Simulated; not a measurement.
Run report: BH$_{5}$S, molecular dynamics (part 2 of 2)

Continued. System: BH$_{5}$S. Method: RKS PBE0-D4/def2-SVPD.

Geometry of the input (Å):
```
B  -0.1781  -0.6083  -0.2193
S  0.9769  1.0816  -0.1955
H  -1.2011  -0.3811  -0.7849
H  0.5850  -1.4646  -0.5478
H  0.2551  0.1724  0.8585
H  -0.4150  -0.7755  1.0132
H  -0.0229  1.9758  -0.1242
```

Trajectory as extended XYZ, continued:
```
7
Properties=species:S:1:pos:R:3:forces:R:3 step=13 time_fs=3.2 energy=-11583.06324 temperature=118.1
B    -0.1853   -0.6022   -0.2216    2.0852  -0.7156   1.1569
S     0.9756    1.0790   -0.1976    0.2539  -0.3845   0.4258
H    -1.1349   -0.3321   -0.8010   -1.3984   0.1781  -0.6853
H     0.6440   -1.4599   -0.5666   -0.6755   0.4112   0.2652
H     0.2797    0.1916    0.9444   -0.0263  -0.1267  -0.7482
H    -0.4272   -0.7886    1.0509    0.1089   0.1334  -0.4264
H    -0.0432    1.9317   -0.1200   -0.3478   0.5042   0.0119
7
Properties=species:S:1:pos:R:3:forces:R:3 step=14 time_fs=3.5 energy=-11583.06258 temperature=117.0
B    -0.1851   -0.6020   -0.2214    2.0080  -0.6922   1.1216
S     0.9756    1.0788   -0.1977    0.2074  -0.3516   0.4570
H    -1.1354   -0.3274   -0.8051   -1.3051   0.1418  -0.6223
H     0.6464   -1.4583   -0.5673   -0.6936   0.4118   0.2708
H     0.2815    0.1926    0.9488   -0.0246  -0.1251  -0.7876
H    -0.4279   -0.7892    1.0526    0.1120   0.1390  -0.4484
H    -0.0464    1.9304   -0.1196   -0.3040   0.4763   0.0088
7
Properties=species:S:1:pos:R:3:forces:R:3 step=15 time_fs=3.8 energy=-11583.06367 temperature=118.7
B    -0.1848   -0.6018   -0.2211    1.8992  -0.6554   1.0691
S     0.9755    1.0785   -0.1978    0.1551  -0.3117   0.4863
H    -1.1367   -0.3227   -0.8096   -1.1885   0.0985  -0.5446
H     0.6485   -1.4564   -0.5677   -0.7038   0.4053   0.2731
H     0.2833    0.1935    0.9527   -0.0226  -0.1223  -0.8224
H    -0.4284   -0.7897    1.0540    0.1139   0.1433  -0.4668
H    -0.0498    1.9294   -0.1192   -0.2533   0.4422   0.0052
7
Properties=species:S:1:pos:R:3:forces:R:3 step=16 time_fs=4.0 energy=-11583.06604 temperature=122.3
B    -0.1844   -0.6016   -0.2208    1.7631  -0.6062   1.0019
S     0.9755    1.0783   -0.1980    0.0982  -0.2657   0.5138
H    -1.1387   -0.3179   -0.8144   -1.0528   0.0491  -0.4547
H     0.6501   -1.4543   -0.5680   -0.7062   0.3918   0.2721
H     0.2850    0.1944    0.9561   -0.0203  -0.1185  -0.8526
H    -0.4289   -0.7901    1.0552    0.1147   0.1465  -0.4818
H    -0.0533    1.9287   -0.1188   -0.1965   0.4030   0.0012
7
Properties=species:S:1:pos:R:3:forces:R:3 step=17 time_fs=4.2 energy=-11583.06914 temperature=127.0
B    -0.1839   -0.6015   -0.2204    1.6043  -0.5460   0.9228
S     0.9754    1.0780   -0.1981    0.0377  -0.2148   0.5392
H    -1.1414   -0.3131   -0.8194   -0.9026  -0.0050  -0.3554
H     0.6513   -1.4519   -0.5682   -0.7008   0.3714   0.2678
H     0.2868    0.1952    0.9591   -0.0177  -0.1136  -0.8781
H    -0.4293   -0.7905    1.0560    0.1142   0.1484  -0.4931
H    -0.0570    1.9282   -0.1184   -0.1350   0.3596  -0.0031
7
Properties=species:S:1:pos:R:3:forces:R:3 step=18 time_fs=4.5 energy=-11583.07245 temperature=132.1
B    -0.1834   -0.6014   -0.2200    1.4274  -0.4762   0.8345
S     0.9754    1.0777   -0.1981   -0.0252  -0.1598   0.5624
H    -1.1446   -0.3083   -0.8247   -0.7423  -0.0625  -0.2493
H     0.6521   -1.4494   -0.5681   -0.6878   0.3443   0.2601
H     0.2885    0.1959    0.9615   -0.0148  -0.1077  -0.8991
H    -0.4296   -0.7907    1.0566    0.1125   0.1490  -0.5010
H    -0.0607    1.9279   -0.1180   -0.0698   0.3130  -0.0077
7
Properties=species:S:1:pos:R:3:forces:R:3 step=19 time_fs=4.8 energy=-11583.07550 temperature=136.8
B    -0.1827   -0.6014   -0.2195    1.2371  -0.3984   0.7400
S     0.9753    1.0775   -0.1982   -0.0893  -0.1018   0.5832
H    -1.1482   -0.3036   -0.8301   -0.5764  -0.1222  -0.1393
H     0.6525   -1.4466   -0.5680   -0.6672   0.3107   0.2492
H     0.2902    0.1965    0.9633   -0.0116  -0.1009  -0.9154
H    -0.4299   -0.7909    1.0569    0.1097   0.1484  -0.5054
H    -0.0645    1.9278   -0.1176   -0.0023   0.2643  -0.0124
7
Properties=species:S:1:pos:R:3:forces:R:3 step=20 time_fs=5.0 energy=-11583.07789 temperature=140.5
B    -0.1820   -0.6013   -0.2190    1.0375  -0.3141   0.6419
S     0.9753    1.0772   -0.1983   -0.1534  -0.0420   0.6015
H    -1.1521   -0.2989   -0.8356   -0.4087  -0.1825  -0.0279
H     0.6525   -1.4436   -0.5676   -0.6393   0.2709   0.2351
H     0.2919    0.1971    0.9646   -0.0083  -0.0932  -0.9270
H    -0.4301   -0.7910    1.0568    0.1058   0.1465  -0.5063
H    -0.0682    1.9278   -0.1172    0.0663   0.2144  -0.0172
7
Properties=species:S:1:pos:R:3:forces:R:3 step=21 time_fs=5.2 energy=-11583.07934 temperature=142.7
B    -0.1812   -0.6013   -0.2184    0.8326  -0.2249   0.5423
S     0.9752    1.0769   -0.1983   -0.2163   0.0189   0.6171
H    -1.1564   -0.2943   -0.8411   -0.2429  -0.2425   0.0825
H     0.6521   -1.4405   -0.5672   -0.6044   0.2253   0.2178
H     0.2936    0.1976    0.9654   -0.0046  -0.0847  -0.9340
H    -0.4302   -0.7909    1.0565    0.1007   0.1434  -0.5038
H    -0.0720    1.9280   -0.1169    0.1349   0.1644  -0.0219
7
Properties=species:S:1:pos:R:3:forces:R:3 step=22 time_fs=5.5 energy=-11583.07968 temperature=143.3
B    -0.1804   -0.6013   -0.2178    0.6256  -0.1320   0.4434
S     0.9752    1.0766   -0.1984   -0.2769   0.0799   0.6298
H    -1.1607   -0.2898   -0.8466   -0.0820  -0.3009   0.1899
H     0.6513   -1.4372   -0.5666   -0.5627   0.1741   0.1976
H     0.2953    0.1981    0.9656   -0.0008  -0.0753  -0.9363
H    -0.4303   -0.7909    1.0559    0.0945   0.1392  -0.4980
H    -0.0756    1.9283   -0.1165    0.2023   0.1150  -0.0264
7
Properties=species:S:1:pos:R:3:forces:R:3 step=23 time_fs=5.8 energy=-11583.07886 temperature=142.0
B    -0.1795   -0.6013   -0.2172    0.4194  -0.0370   0.3466
S     0.9751    1.0764   -0.1984   -0.3341   0.1402   0.6397
H    -1.1651   -0.2856   -0.8519    0.0717  -0.3568   0.2927
H     0.6502   -1.4339   -0.5659   -0.5148   0.1179   0.1745
H     0.2970    0.1985    0.9653    0.0031  -0.0652  -0.9340
H    -0.4304   -0.7907    1.0549    0.0872   0.1338  -0.4887
H    -0.0792    1.9287   -0.1162    0.2675   0.0671  -0.0308
7
Properties=species:S:1:pos:R:3:forces:R:3 step=24 time_fs=6.0 energy=-11583.07693 temperature=139.1
B    -0.1786   -0.6012   -0.2165    0.2164   0.0589   0.2533
S     0.9750    1.0761   -0.1984   -0.3872   0.1990   0.6464
H    -1.1695   -0.2815   -0.8571    0.2163  -0.4095   0.3895
H     0.6488   -1.4304   -0.5651   -0.4611   0.0571   0.1488
H     0.2987    0.1989    0.9643    0.0072  -0.0544  -0.9269
H    -0.4303   -0.7904    1.0537    0.0789   0.1273  -0.4762
H    -0.0826    1.9291   -0.1158    0.3295   0.0215  -0.0349
7
Properties=species:S:1:pos:R:3:forces:R:3 step=25 time_fs=6.2 energy=-11583.07403 temperature=134.6
B    -0.1777   -0.6012   -0.2159    0.0186   0.1545   0.1641
S     0.9750    1.0758   -0.1985   -0.4351   0.2559   0.6501
H    -1.1737   -0.2777   -0.8621    0.3502  -0.4584   0.4792
H     0.6471   -1.4269   -0.5641   -0.4023  -0.0075   0.1206
H     0.3004    0.1993    0.9629    0.0113  -0.0431  -0.9150
H    -0.4303   -0.7901    1.0522    0.0696   0.1198  -0.4603
H    -0.0857    1.9295   -0.1155    0.3875  -0.0212  -0.0386
7
Properties=species:S:1:pos:R:3:forces:R:3 step=26 time_fs=6.5 energy=-11583.07036 temperature=129.0
B    -0.1768   -0.6012   -0.2152   -0.1722   0.2486   0.0796
S     0.9749    1.0756   -0.1985   -0.4771   0.3101   0.6504
H    -1.1777   -0.2742   -0.8667    0.4726  -0.5029   0.5612
H     0.6452   -1.4235   -0.5632   -0.3390  -0.0753   0.0904
H     0.3021    0.1996    0.9609    0.0155  -0.0311  -0.8984
H    -0.4301   -0.7897    1.0504    0.0594   0.1112  -0.4412
H    -0.0887    1.9299   -0.1153    0.4408  -0.0606  -0.0420
7
Properties=species:S:1:pos:R:3:forces:R:3 step=27 time_fs=6.8 energy=-11583.06617 temperature=122.6
B    -0.1759   -0.6012   -0.2146   -0.3546   0.3399  -0.0001
S     0.9748    1.0753   -0.1984   -0.5126   0.3614   0.6475
H    -1.1815   -0.2709   -0.8711    0.5828  -0.5429   0.6350
H     0.6431   -1.4200   -0.5621   -0.2721  -0.1454   0.0585
H     0.3039    0.2000    0.9583    0.0196  -0.0188  -0.8770
H    -0.4300   -0.7892    1.0483    0.0482   0.1017  -0.4188
H    -0.0914    1.9302   -0.1150    0.4887  -0.0960  -0.0449
7
Properties=species:S:1:pos:R:3:forces:R:3 step=28 time_fs=7.0 energy=-11583.06176 temperature=115.8
B    -0.1750   -0.6011   -0.2139   -0.5273   0.4273  -0.0749
S     0.9747    1.0750   -0.1984   -0.5411   0.4092   0.6411
H    -1.1849   -0.2680   -0.8750    0.6804  -0.5780   0.7001
H     0.6408   -1.4167   -0.5611   -0.2026  -0.2168   0.0252
H     0.3056    0.2003    0.9552    0.0237  -0.0061  -0.8508
H    -0.4298   -0.7887    1.0460    0.0362   0.0914  -0.3933
H    -0.0938    1.9305   -0.1148    0.5307  -0.1271  -0.0474
7
Properties=species:S:1:pos:R:3:forces:R:3 step=29 time_fs=7.2 energy=-11583.05743 temperature=109.1
B    -0.1742   -0.6011   -0.2132   -0.6892   0.5094  -0.1451
S     0.9746    1.0748   -0.1984   -0.5620   0.4535   0.6312
H    -1.1879   -0.2655   -0.8785    0.7653  -0.6080   0.7564
H     0.6384   -1.4135   -0.5600   -0.1316  -0.2885  -0.0089
H     0.3074    0.2006    0.9516    0.0277   0.0069  -0.8197
H    -0.4296   -0.7881    1.0435    0.0235   0.0803  -0.3647
H    -0.0958    1.9307   -0.1146    0.5664  -0.1536  -0.0493
7
Properties=species:S:1:pos:R:3:forces:R:3 step=30 time_fs=7.5 energy=-11583.05349 temperature=103.1
B    -0.1734   -0.6009   -0.2126   -0.8390   0.5850  -0.2110
S     0.9745    1.0746   -0.1983   -0.5749   0.4939   0.6179
H    -1.1904   -0.2633   -0.8816    0.8375  -0.6330   0.8038
H     0.6359   -1.4105   -0.5589   -0.0603  -0.3592  -0.0432
H     0.3091    0.2009    0.9475    0.0314   0.0200  -0.7837
H    -0.4294   -0.7874    1.0407    0.0101   0.0686  -0.3330
H    -0.0976    1.9309   -0.1144    0.5953  -0.1752  -0.0508
7
Properties=species:S:1:pos:R:3:forces:R:3 step=31 time_fs=7.8 energy=-11583.05023 temperature=98.1
B    -0.1726   -0.6008   -0.2119   -0.9757   0.6529  -0.2732
S     0.9743    1.0743   -0.1983   -0.5796   0.5303   0.6009
H    -1.1924   -0.2615   -0.8842    0.8970  -0.6529   0.8424
H     0.6334   -1.4076   -0.5578    0.0100  -0.4278  -0.0772
H     0.3109    0.2012    0.9430    0.0349   0.0330  -0.7429
H    -0.4292   -0.7868    1.0377   -0.0038   0.0562  -0.2984
H    -0.0989    1.9309   -0.1142    0.6172  -0.1916  -0.0516
7
Properties=species:S:1:pos:R:3:forces:R:3 step=32 time_fs=8.0 energy=-11583.04791 temperature=94.5
B    -0.1719   -0.6006   -0.2113   -1.0980   0.7115  -0.3321
S     0.9742    1.0741   -0.1982   -0.5759   0.5626   0.5804
H    -1.1939   -0.2600   -0.8863    0.9440  -0.6677   0.8722
H     0.6309   -1.4051   -0.5568    0.0780  -0.4928  -0.1103
H     0.3127    0.2015    0.9380    0.0381   0.0460  -0.6972
H    -0.4289   -0.7861    1.0346   -0.0182   0.0433  -0.2611
H    -0.1000    1.9308   -0.1141    0.6320  -0.2029  -0.0520
7
Properties=species:S:1:pos:R:3:forces:R:3 step=33 time_fs=8.2 energy=-11583.04677 temperature=92.8
B    -0.1713   -0.6004   -0.2107   -1.2048   0.7596  -0.3882
S     0.9740    1.0739   -0.1981   -0.5635   0.5907   0.5563
H    -1.1948   -0.2590   -0.8879    0.9787  -0.6773   0.8932
H     0.6284   -1.4028   -0.5559    0.1423  -0.5530  -0.1417
H     0.3145    0.2019    0.9326    0.0408   0.0586  -0.6467
H    -0.4287   -0.7853    1.0313   -0.0329   0.0301  -0.2212
H    -0.1006    1.9306   -0.1141    0.6394  -0.2088  -0.0517
7
Properties=species:S:1:pos:R:3:forces:R:3 step=34 time_fs=8.5 energy=-11583.04697 temperature=93.1
B    -0.1707   -0.6002   -0.2101   -1.2949   0.7959  -0.4419
S     0.9739    1.0737   -0.1980   -0.5423   0.6147   0.5285
H    -1.1952   -0.2584   -0.8889    1.0011  -0.6819   0.9055
H     0.6260   -1.4009   -0.5550    0.2016  -0.6069  -0.1709
H     0.3164    0.2023    0.9268    0.0431   0.0708  -0.5914
H    -0.4286   -0.7846    1.0279   -0.0479   0.0166  -0.1789
H    -0.1008    1.9303   -0.1140    0.6394  -0.2092  -0.0509
7
Properties=species:S:1:pos:R:3:forces:R:3 step=35 time_fs=8.8 energy=-11583.04863 temperature=95.7
B    -0.1702   -0.5999   -0.2096   -1.3673   0.8192  -0.4935
S     0.9737    1.0736   -0.1979   -0.5124   0.6346   0.4972
H    -1.1949   -0.2582   -0.8894    1.0113  -0.6814   0.9091
H     0.6237   -1.3993   -0.5543    0.2545  -0.6534  -0.1972
H     0.3183    0.2028    0.9206    0.0448   0.0824  -0.5315
H    -0.4284   -0.7838    1.0243   -0.0629   0.0029  -0.1346
H    -0.1007    1.9298   -0.1140    0.6320  -0.2043  -0.0495
7
Properties=species:S:1:pos:R:3:forces:R:3 step=36 time_fs=9.0 energy=-11583.05180 temperature=100.7
B    -0.1698   -0.5995   -0.2090   -1.4208   0.8282  -0.5431
S     0.9735    1.0734   -0.1978   -0.4739   0.6504   0.4622
H    -1.1940   -0.2584   -0.8893    1.0094  -0.6759   0.9040
H     0.6216   -1.3981   -0.5537    0.2999  -0.6912  -0.2200
H     0.3202    0.2033    0.9142    0.0459   0.0932  -0.4670
H    -0.4283   -0.7830    1.0207   -0.0778  -0.0108  -0.0884
H    -0.1002    1.9292   -0.1140    0.6172  -0.1939  -0.0476
7
Properties=species:S:1:pos:R:3:forces:R:3 step=37 time_fs=9.2 energy=-11583.05645 temperature=107.9
B    -0.1694   -0.5991   -0.2085   -1.4545   0.8220  -0.5908
S     0.9733    1.0732   -0.1976   -0.4267   0.6623   0.4238
H    -1.1926   -0.2590   -0.8887    0.9954  -0.6654   0.8901
H     0.6197   -1.3973   -0.5532    0.3369  -0.7193  -0.2389
H     0.3221    0.2038    0.9074    0.0462   0.1030  -0.3982
H    -0.4282   -0.7823    1.0171   -0.0924  -0.0244  -0.0409
H    -0.0993    1.9285   -0.1140    0.5952  -0.1782  -0.0451
7
Properties=species:S:1:pos:R:3:forces:R:3 step=38 time_fs=9.5 energy=-11583.06246 temperature=117.2
B    -0.1692   -0.5987   -0.2081   -1.4675   0.8000  -0.6364
S     0.9731    1.0731   -0.1975   -0.3713   0.6704   0.3819
H    -1.1905   -0.2599   -0.8876    0.9690  -0.6499   0.8674
H     0.6179   -1.3970   -0.5528    0.3645  -0.7371  -0.2533
H     0.3241    0.2044    0.9004    0.0458   0.1117  -0.3252
H    -0.4282   -0.7815    1.0134   -0.1066  -0.0377   0.0077
H    -0.0981    1.9277   -0.1141    0.5661  -0.1574  -0.0421
7
Properties=species:S:1:pos:R:3:forces:R:3 step=39 time_fs=9.8 energy=-11583.06964 temperature=128.3
B    -0.1690   -0.5982   -0.2076   -1.4592   0.7615  -0.6793
S     0.9729    1.0730   -0.1974   -0.3077   0.6748   0.3368
H    -1.1879   -0.2613   -0.8860    0.9303  -0.6293   0.8357
H     0.6164   -1.3971   -0.5526    0.3823  -0.7438  -0.2631
H     0.3261    0.2051    0.8932    0.0444   0.1190  -0.2484
H    -0.4282   -0.7808    1.0097   -0.1203  -0.0507   0.0568
H    -0.0965    1.9268   -0.1142    0.5302  -0.1315  -0.0385
7
Properties=species:S:1:pos:R:3:forces:R:3 step=40 time_fs=10.0 energy=-11583.07771 temperature=140.8
B    -0.1689   -0.5977   -0.2072   -1.4293   0.7065  -0.7188
S     0.9727    1.0728   -0.1972   -0.2366   0.6759   0.2884
H    -1.1847   -0.2631   -0.8838    0.8789  -0.6038   0.7950
H     0.6151   -1.3976   -0.5525    0.3901  -0.7392  -0.2680
H     0.3281    0.2059    0.8859    0.0421   0.1248  -0.1681
H    -0.4283   -0.7801    1.0060   -0.1331  -0.0632   0.1059
H    -0.0946    1.9258   -0.1143    0.4879  -0.1009  -0.0344
```

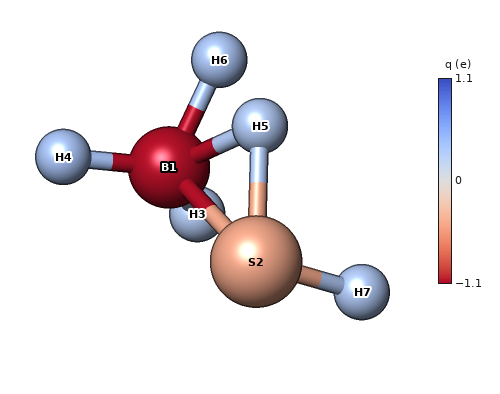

**Figure 1.** Mulliken charges, as the colour of each atom (ball-and-stick view, seen at a tilt; atoms are numbered from 1 in the order of the input). By element: B −1.07, S −0.45 and H +0.27 to +0.34 e.

Summary:

```csv
quantity,value
outcome,finished
mean temperature over the second half,119 K
trajectory,"40 steps, 10 fs"
ensemble,nvt_nose_hoover
temperature in the input,300 K
time step,0.25 fs
potential energy (last step),−11583.0778 eV
mean-field energy (last step),−11583.0047 eV
dispersion energy (last step),−0.0730 eV
SCF solution under orbital rotations (last step),stable
largest force (length of the vector) (last step),1.749 eV/Å
dipole moment (last step),1.64 D
hardware,"2 threads of Arm Neoverse V1, 23 GiB of memory available, shared host"
wall time,43 s (CPU time 82 s)
peak memory,0.34 GiB
```

Notes:

So short a trajectory is not equilibrated. The mean temperature stays far from the 300 K of the thermostat over the second half: the run isn't equilibrated.
